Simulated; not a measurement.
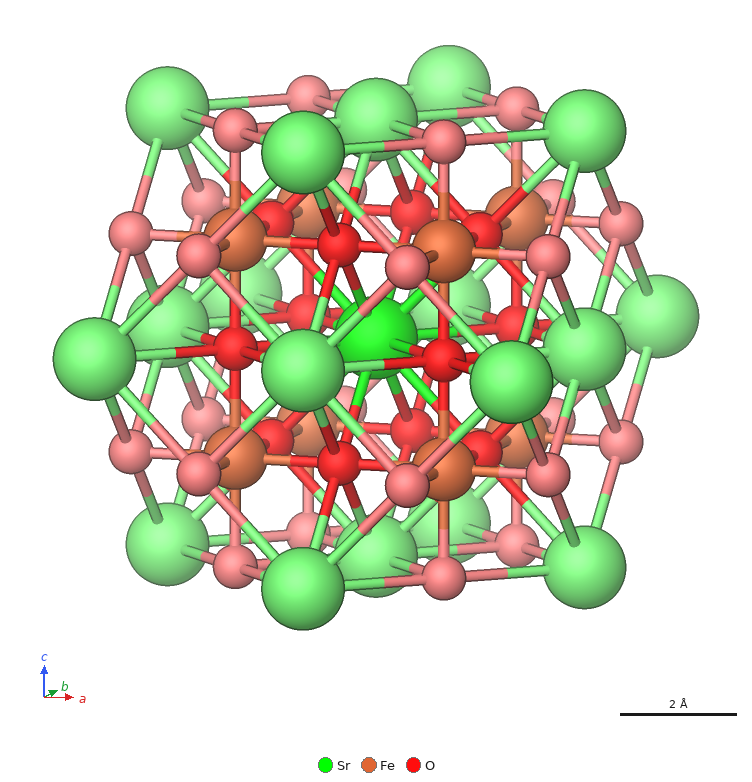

**Figure 1.** The structure as given in the input (ball-and-stick view of the cell of the calculation, seen slightly off an axis; neighbours outside the cell are drawn fainter).

**Single-point calculation of SrFeO$_{3}$**

- system: SrFeO$_{3}$ (Pm-3m, 5 atoms in the cell)
- method: DFT PBE+U, scalar-relativistic, plane waves, PAW, Ueff = 5.3 eV on Fe d, spin-polarised

The structure was built on a prototype by a generator; it need not be a known phase. Figures and captions count atoms from 1; the log counts them from 0 in places.

## Input
```yaml
crystal:
  lattice:
    - [3.82881379, 0.0, 0.0]
    - [0.0, 3.82881379, 0.0]
    - [0.0, 0.0, 3.82881379]
  atoms:
    - { symbol: Sr, position: [0.5, 0.5, 0.5] }
    - { symbol: Fe, position: [0.0, 0.0, 0.0], spin: 4.0 }
    - { symbol: O, position: [0.5, 0.0, 0.0] }
    - { symbol: O, position: [0.0, 0.5, 0.0] }
    - { symbol: O, position: [0.0, 0.0, 0.5] }
basis:
  ecutwfc: 420
kpoints:
  mp_grid: { grid: [6, 6, 6] }
hamiltonian:
  xc: pbe
  hubbard: { sites: [{ species: Fe, l: d, u_eff: 5.3 }] }
scf:
  occupations: { method: gaussian, width: 0.1 }
  lower_state_search: "off"
output:
  forces: true
  stress: true
  eigenvalues: true
  populations: true
magnetization:
  spin_polarized: true
```

Launched with:
```bash
dft run input.yaml --threads 2 --pin off --max-ram 5120MiB --backend cpu --events-out ev --progress --plain --runs-dir out
```

## The program's output
```
Sr: projections on atomic orbitals take those of the free atom [Ar 3d10] 4s2 4p6 5s2, of charge +0.00 (hamiltonian.pseudopotentials.projection_atoms); the dataset's partial waves leave at most 2.8e-6 of an orbital's norm unspanned inside its sphere
Fe: projections on atomic orbitals take those of the free atom [Ne] 3s2 3p6 3d6 4s2, of charge +0.00 (hamiltonian.pseudopotentials.projection_atoms); the dataset's partial waves leave at most 1.1e-6 of an orbital's norm unspanned inside its sphere
O: projections on atomic orbitals take those of the free atom [He] 2s2 2p4, of charge +0.00 (hamiltonian.pseudopotentials.projection_atoms); the dataset's partial waves leave at most 1.9e-8 of an orbital's norm unspanned inside its sphere
Engine: dft, x86_64-unknown-linux-gnu
Pseudopotentials: kind: paw
Pseudopotential: Sr, paw, valence charge 10, recommended cutoff 420 eV (normal), Sr.paw
Pseudopotential: Fe, paw, valence charge 16, recommended cutoff 420 eV (normal), Fe.paw
Pseudopotential: O, paw, valence charge 6, recommended cutoff 420 eV (normal), O.paw
Functional definition: PBE
  parameter kappa = 0.804
  parameter beta = 0.06672455060314922
  exchange = pbe_x(kappa = kappa, mu = beta*pi^2/3)
  correlation = pbe_c(beta = beta)
Crystal: 5 atoms, lattice volume = 56.130 Å³
Basis set: ecut = 420 eV, 1045 PW (Γ), exchange–correlation on 54×54×54 points (8 copies of the dense FFT grid, shifted against one another)
Bands: 29, of which v1, the nominal top of the filled ones, is band 22 counted from 1 (21 counted from 0)
Symmetry: 48 space group operations
Space group: Pm-3m (ITA 221), of the structure as read, at distance tolerance 3.8e-5 Å
Magnetic group: BNS 221.92 (UNI 1594), of the structure as read, at distance tolerance 3.8e-5 Å
k-points: 20 of 216
Non-local potential: Sr, projectors of the file, l = 0: 3, l = 1: 2, l = 2: 2
Non-local potential: Fe, projectors of the file, l = 0: 3, l = 1: 2, l = 2: 3, l = 3: 1
Non-local potential: O, projectors of the file, l = 0: 2, l = 1: 2, l = 2: 1
PAW form: soft (Blöchl's): semilocal exchange-correlation on the pseudo side does not see the compensation charge
PAW one-centre angular grid: Sr, 110 points (default); XC on 64 Gauss nodes
PAW one-centre angular grid: Fe, 590 points (default); XC on 64 Gauss nodes
PAW one-centre angular grid: O, 110 points (default); XC on 64 Gauss nodes
Initial density: superposition of atomic densities (chi_scale 0.1, normalization cell, long waves kept (reshape's long-wave potential 0.00 eV rms))
Starting moments: Σ|m| = 4 μB on 1 of 5 sites
Initial wavefunctions: pseudopotential atomic-orbital guess
Functional: x = pbe(κ = 0.804, μ = 0.2195149727645171), c = pbe(β = 0.06672455060314922)
SCF iter   1: F=—  HF=-9726.497521 eV  |F-HF|=—  |Δ(HF+E_count)|=         —  Δρ=4.18e-2 (↑4.13e-2 ↓4.18e-2)  dr2=1.89e0  dr2_m=4.77e-1  M=4.019 μB ∫|m|=4.319 μB  β_m=0.30  ethr=3.10e-3  ⟨swp⟩=6.9  Hψ=5569  notcnv=0
preconditioner: auto → Resta (q_TF=auto, 2.620 Å⁻¹)  ε∞=5.7  [insulator: Δε(μ)=0.391 eV  Ē_g=13.350 eV  σ=0.100 eV  W_gap=0.70  n_scr=18 (ndim 8)  ℏωp=28.9 eV  f_vac=0.000  D(μ)=0.89/eV (n_scr^D=6)  ε∞_Penn≈5.7]
spin=Collinear: Resta preconditioning applied to the charge; magnetization (m = ρ↑ − ρ↓) channel mixes plain (no charge-response kernel on spin).
SCF iter   2: F=—  HF=-9726.418115 eV  |F-HF|=—  |Δ(HF+E_count)|=   7.94e-2  Δρ=3.08e-2 (↑2.95e-2 ↓3.08e-2)  dr2=1.12e0  dr2_m=2.53e-1  M=4.028 μB ∫|m|=4.330 μB  β_m=0.30  ethr=3.10e-3  ⟨swp⟩=2.2  Hψ=1678  notcnv=0  defer=90
SCF iter   3: F=—  HF=-9726.195450 eV  |F-HF|=—  |Δ(HF+E_count)|=   2.23e-1  Δρ=2.04e-2 (↑2.04e-2 ↓1.18e-2)  dr2=6.45e-2  dr2_m=1.17e-1  M=4.064 μB ∫|m|=4.312 μB  β_m=0.30  ethr=2.55e-3  ⟨swp⟩=3.0  Hψ=2072  notcnv=0  defer=90
Mixer restart at iter 3: flushing history
spin-set hold released at iteration 3 (the charge has settled, or the pull on large starting moments outlasts its swing): the magnetisation degrees of freedom join the quasi-Newton model from the next iteration; the mixer history was flushed
SCF iter   4: F=—  HF=-9726.223917 eV  |F-HF|=—  |Δ(HF+E_count)|=   2.85e-2  Δρ=1.32e-2 (↑1.32e-2 ↓1.02e-2)  dr2=3.11e-2  dr2_m=6.09e-2  M=4.071 μB ∫|m|=4.321 μB  β_m=0.61  ethr=1.47e-4  ⟨swp⟩=2.4  Hψ=2015  notcnv=0  defer=85
SCF iter   5: F=—  HF=-9726.277558 eV  |F-HF|=—  |Δ(HF+E_count)|=   5.36e-2  Δρ=8.25e-3 (↑5.80e-3 ↓8.25e-3)  dr2=7.63e-2  dr2_m=3.57e-3  M=4.085 μB ∫|m|=4.305 μB  β_m=0.48  ethr=7.08e-5  ⟨swp⟩=2.0  Hψ=1959  notcnv=0  defer=85
SCF iter   6: F=—  HF=-9726.267180 eV  |F-HF|=—  |Δ(HF+E_count)|=   1.04e-2  Δρ=1.63e-3 (↑1.16e-3 ↓1.63e-3)  dr2=1.47e-3  dr2_m=6.21e-4  M=4.082 μB ∫|m|=4.316 μB  β_m=0.68  ethr=7.08e-5  ⟨swp⟩=2.0  Hψ=2367  notcnv=0  defer=87
SCF iter   7: F=—  HF=-9726.268064 eV  |F-HF|=—  |Δ(HF+E_count)|=   8.84e-4  Δρ=8.12e-4 (↑4.88e-4 ↓8.12e-4)  dr2=2.11e-4  dr2_m=1.69e-4  M=4.083 μB ∫|m|=4.309 μB  β_m=0.84  ethr=3.35e-6  ⟨swp⟩=2.7  Hψ=1923  notcnv=0  defer=87
SCF iter   8: F=—  HF=-9726.268234 eV  |F-HF|=—  |Δ(HF+E_count)|=   1.70e-4  Δρ=1.22e-4 (↑1.22e-4 ↓5.61e-5)  dr2=5.05e-6  dr2_m=2.03e-6  M=4.083 μB ∫|m|=4.305 μB  β_m=0.91  ethr=4.80e-7  ⟨swp⟩=2.2  Hψ=1866  notcnv=0  defer=87
SCF iter   9: F=—  HF=-9726.268231 eV  |F-HF|=—  |Δ(HF+E_count)|=   3.29e-6  Δρ=2.91e-5 (↑2.91e-5 ↓1.11e-5)  dr2=5.80e-7  dr2_m=1.14e-7  M=4.083 μB ∫|m|=4.304 μB  β_m=0.92  ethr=1.15e-8  ⟨swp⟩=2.0  Hψ=1882  notcnv=0  defer=87
SCF iter  10: F=—  HF=-9726.268231 eV  |F-HF|=—  |Δ(HF+E_count)|=   4.96e-8  Δρ=1.57e-5 (↑7.41e-6 ↓1.57e-5)  dr2=2.91e-7  dr2_m=1.32e-8  M=4.083 μB ∫|m|=4.304 μB  β_m=0.96  ethr=2.27e-10  ⟨swp⟩=10.8  Hψ=5746  notcnv=0
SCF iter  11: F=-9726.268231 eV  HF=-9726.268231 eV  |F-HF|=5.33e-10  |Δ(HF+E_count)|=   4.06e-8  Δρ=1.61e-6 (↑1.26e-6 ↓1.61e-6)  dr2=3.29e-9  dr2_m=2.53e-10  M=4.083 μB ∫|m|=4.304 μB  ethr=2.27e-10  ⟨swp⟩=2.8  Hψ=3841  notcnv=0
SCF 1 converged in 11 iterations: F = -9726.268231 eV  dr2 = 3.29e-9
  greatest PAW one-centre occupation: 1.001 electrons in one spin orbital (limit 2), on the Fe atom at site 1 (counted from 0), in its partial waves of l = 1
```

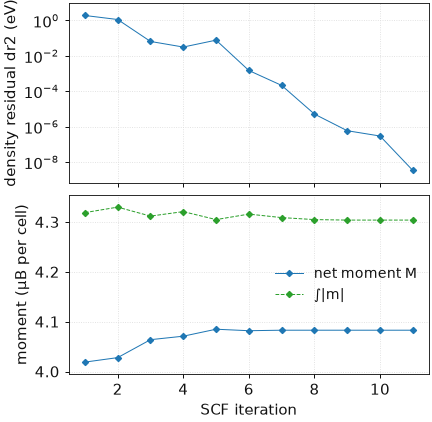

**Figure 2.** Convergence of the self-consistent field: density residual dr2 and magnetic moment against the SCF iteration. The residual comes down, with one marked jump up, by a factor of about 2.5, at step 5. The net moment stays at 4.1 μB per cell.

```
SCF converged after 11 iterations
Magnetization: 4.0833 μB (24.0416 up, 19.9584 down)
Absolute magnetization: 4.3188 μB (∫|ρ↑−ρ↓|, with the PAW one-centre terms)
Spin contamination: 0.1940 ħ² per cell (⟨S²⟩ above its minimum at these occupations)
Per-site moments (μB) at R_I (Å): [(0.007168311792768183, 1.1167943303589458), (3.5149214488202345, 0.7896928441875), (0.05492939619484486, 0.7896928441875), (0.054929396194844854, 0.7896928441875), (0.05492939619484548, 0.7896928441875)]
Free energy (F): -9726.268231 eV
Harris-Foulkes:  -9726.268231 eV  (|F-HF|=5.33e-10)
Internal energy: -9726.265912 eV  (E = F + TS)
E sigma→0 (E₀):  -9726.267072 eV
Entropy (-TS):   -0.002319 eV (-0.464 meV/atom)
Fermi energy:    10.675024 eV
--- Per-component energies (eV) ---
  E_band       = -372.104320
  E_kinetic    = 1112.969510
  E_local      = -4334.403034  (includes V_loc(G=0)·N_el)
  E_nonlocal   = 565.079099
  E_hartree    = 1664.628741
  E_xc         = -513.397109
  E_vxc        = -597.473039  (∫ρ·V_xc dr)
  E_hubbard    = 2.679299  (on-site DFT+U / exact-exchange correction)
  E_vhub       = -10.100210  (the Hubbard potential's part of the band-sum identity)
  E_paw        = -4530.823269  (= ΣΔE_a)
  E_vpaw       = -437.444571  (= ΣTr[D̂ρ^β])
  E_aug_tail   = 0.008736  (compensation charges beyond the density's cutoff)
  E_ewald      = -3693.007886
  E_smearing   = -0.002319  (= −TS)
  E_closure    = 0.000000  (closes the sum)
  Σ components = -9726.268231   (vs F -9726.268231, Δ=0.00e0)
--- Forces (eV/Å), atoms counted from 1 ---
  atom   1  Sr     0.00000000    -0.00000000    -0.00000000
  atom   2  Fe     0.00000000     0.00000000     0.00000000
  atom   3  O     -0.00000000    -0.00000000     0.00000000
  atom   4  O      0.00000000     0.00000000    -0.00000000
  atom   5  O      0.00000000     0.00000000     0.00000000
  max |Σ_I F_I| component: 2.72e-29 eV/Å
--- Stress (GPa, compression-positive) ---
        9.844636      -0.000000       0.000000
        0.000000       9.844636       0.000000
        0.000000       0.000000       9.844636
  P = ⅓ Tr σ = 9.8446 GPa (98.446 kbar)
--- Band table (eV; the first three rows and the last of 40) ---
  k-point 0 ↑: bands = ["-80.7388", "-46.6849", "-46.6849", "-46.6849", "-21.7360", "-7.6397", "-6.3845", "-6.3845", "-3.7606", "-3.7606", "-3.7606", "3.3824", "3.3824", "3.3824", "5.7085", "5.7085", "6.4933", "6.4933", "6.4933", "9.2703", "9.2703", "9.2703", "10.0155", "10.0155", "10.0155", "16.2761", "16.2761", "17.2550", "18.9001"]
  k-point 1 ↑: bands = ["-80.7388", "-46.6853", "-46.6848", "-46.6848", "-21.7279", "-7.6310", "-6.4196", "-6.3727", "-3.7453", "-3.7453", "-3.6050", "3.3066", "3.3066", "3.3866", "4.4039", "5.7080", "6.5266", "6.5266", "7.4840", "9.0335", "9.2603", "9.2603", "9.8915", "9.9550", "9.9550", "16.7468", "16.7668", "17.9086", "18.9507"]
  k-point 2 ↑: bands = ["-80.7389", "-46.6860", "-46.6848", "-46.6848", "-21.7115", "-7.6805", "-6.3610", "-6.3489", "-3.7143", "-3.7143", "-3.3343", "3.0766", "3.1680", "3.1680", "3.3951", "5.7074", "6.5493", "6.5493", "7.9146", "8.6216", "9.3335", "9.3335", "9.7964", "9.7964", "9.9577", "17.7528", "17.8479", "19.0588", "19.5282"]
  k-point 19 ↓: bands = ["-76.1680", "-42.2311", "-42.2311", "-42.2311", "-21.6456", "-6.1182", "-6.1182", "-6.1182", "-4.0562", "-4.0562", "-4.0562", "4.0739", "6.0484", "6.0484", "7.1111", "7.1111", "7.1111", "10.7206", "10.7206", "10.7206", "13.5197", "13.5197", "13.5197", "15.8763", "15.8763", "17.9220", "17.9220", "17.9220", "20.8930"]
Occupation matrices written to [file]
--- Löwdin populations: 5 sites ---
  site symbol       q [e]    m [muB]
     0     Sr      8.2950     0.0125
     1     Fe     14.4546     3.6663
     2      O      6.9580     0.1217
     3      O      6.9580     0.1217
     4      O      6.9580     0.1217
  spilling = 0.008555 (of n_electrons = 44.000000)
```

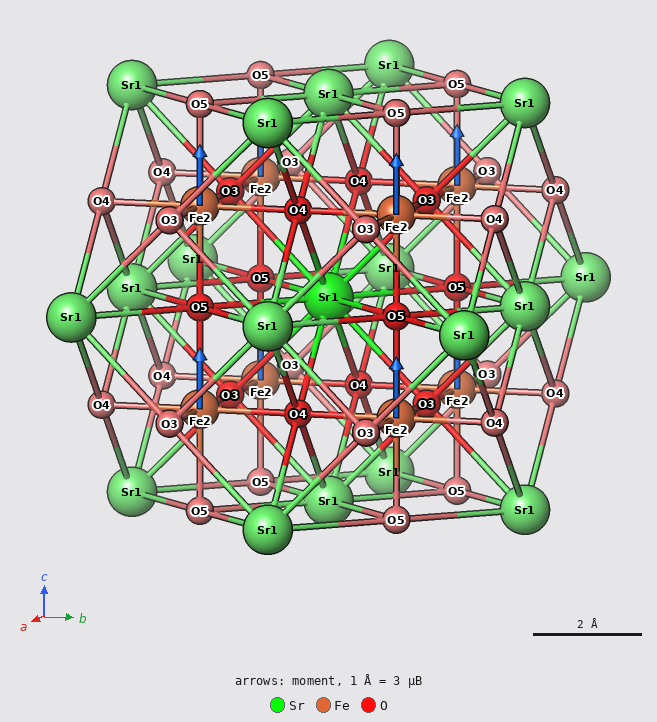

**Figure 3.** Magnetic moments of the sites as blue arrows (ball-and-stick view of the cell of the calculation, seen slightly off an axis; neighbours outside the cell are drawn fainter; atoms are numbered from 1 in the order of the input); small moments hardly show. The run is collinear, so the axis drawn is arbitrary. Site moments: Fe2 (3.51 μB); all 3 O atoms (0.05 μB). They are counted near the atoms and needn't add up to the moment of the cell.

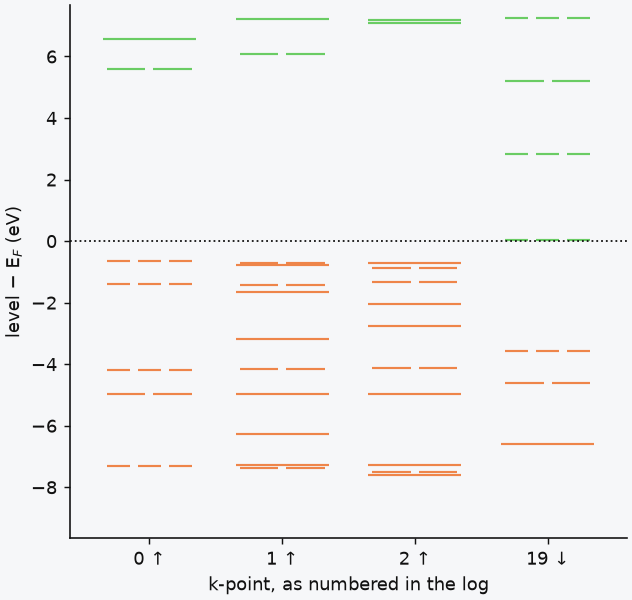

**Figure 4.** Kohn–Sham levels near the Fermi level (dotted) at the few k-points that the log prints; levels within 0.02 eV of each other stand side by side. The system is metallic on the full mesh.

## Results in brief

- outcome: converged
- space group (tolerance 0.01 Å): Pm-3m (221)
- electrons treated: 44
- free energy: −9726.2682 eV
- Fermi energy: 10.675 eV
- gap on the k-point mesh: none (metallic)
- net moment of the cell: 4.08 μB
- integrated absolute moment: 4.32 μB
- pressure: 9.84 GPa
- largest force (length of the vector): under 0.001 eV/Å
- hardware: 2 threads of Intel Xeon @ 2.50GHz (Skylake/Cascade Lake), 64 GiB of memory available, shared host
- wall time: 4.8 s (CPU time 8.8 s)
- peak memory: 0.45 GiB

The electronic state found may not be the lowest one. The cell is under a pressure of 9.8 GPa at this level, so it is not at its equilibrium volume.
